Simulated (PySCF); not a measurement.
## Electronic structure of C₃H₁₀O₃SSi (SMILES CC(C)S[Si](O)(O)O) in real space

```xyz
18

C    -1.2335    0.8912   -1.0229
C    -1.1091   -0.2182    0.0064
C    -2.3994   -0.4169    0.7834
S     0.2313    0.1766    1.2129
Si    1.9741   -0.1460    0.0240
O     3.2693   -0.1842    1.0048
O     2.2753    1.0083   -1.0784
O     1.6901   -1.5131   -0.7969
H    -1.4709    1.8322   -0.5307
H    -2.0299    0.6541   -1.7267
H    -0.3050    1.0121   -1.5755
H    -0.8090   -1.1517   -0.4721
H    -2.2798   -1.2020    1.5254
H    -3.2036   -0.6940    0.1044
H    -2.6716    0.5026    1.2966
H     3.2377   -0.6788    1.8185
H     2.6175    1.8485   -0.7854
H     2.2075   -1.7143   -1.5729
```

Geometry: GFN2-xTB.

Theory: PBE0/pcSseg-1, SCF density, gas phase, non-relativistic (PySCF).

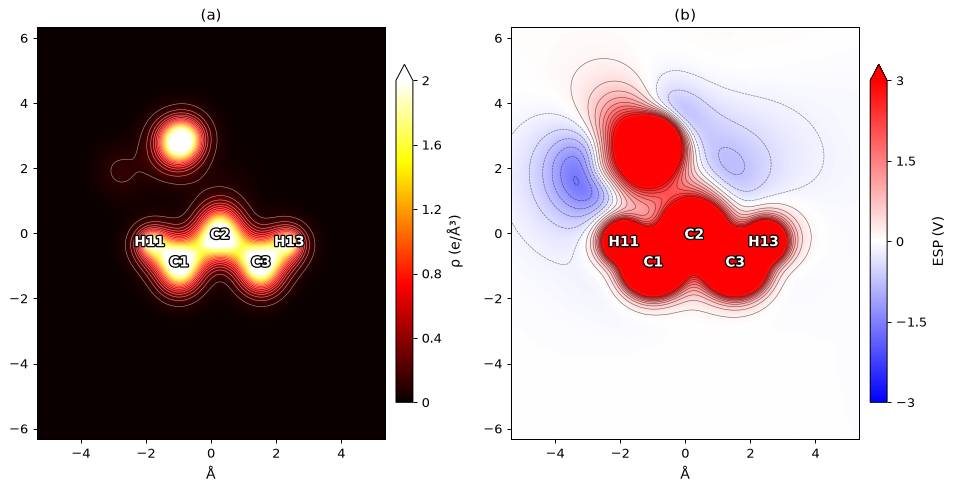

Figure 1. (a) electron density; (b) molecular electrostatic potential on the plane of atoms C2, C1 and H11.

Q: Read the bonding off the picture.

A:
- The section cuts through C and H sites.
- C–C (1.52 Å): the density is about 1.7 e/Å³ at the midpoint.
- C–H (1.09 Å): the density is about 2 e/Å³ at the midpoint.
- In this plane, outside the dense part of the molecule, the potential is most negative (−1.6 V) near O7, which lies off the plane.

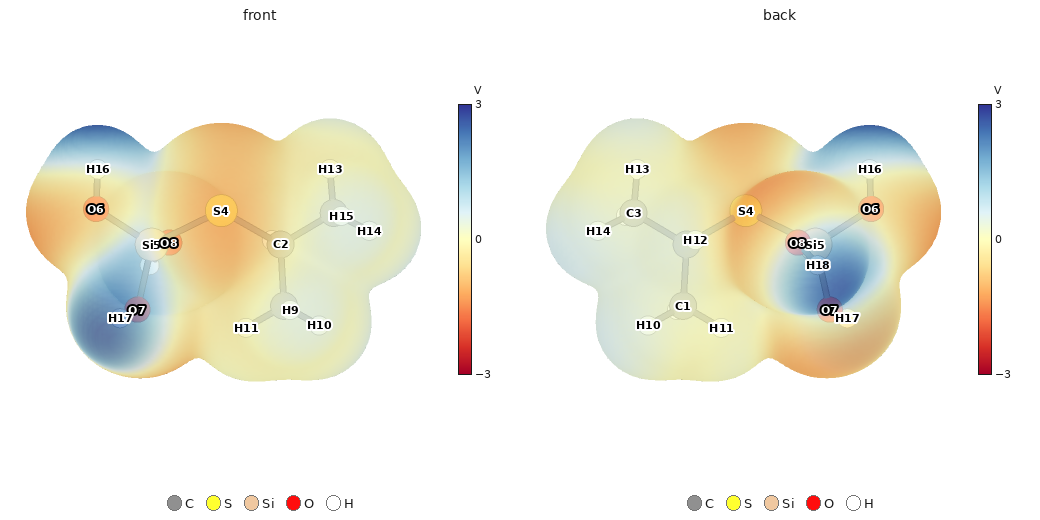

Figure 2. The electrostatic potential painted on the density surface at 0.002 e/bohr³, seen from the front and from behind; the colour scale runs from red (negative) to blue (positive).

Q: Describe the electrostatic potential map.

A: The most negative region (about −1.3 V, or −30 kcal/mol for a unit charge) lies over O6 and O8, the most positive (about +2.5 V, or +58 kcal/mol for a unit charge) over H16, H17 and H18.

Q: How polar is the molecule by this calculation?

A: Its dipole moment is 0.91 D.

The PBE0/pcSseg-1 NMR shielding run behind this (18 atoms in its input) took 51 s of wall time on one thread of Arm Neoverse V1, with a peak memory of 0.9 GiB. The host was shared, so the time is rough.
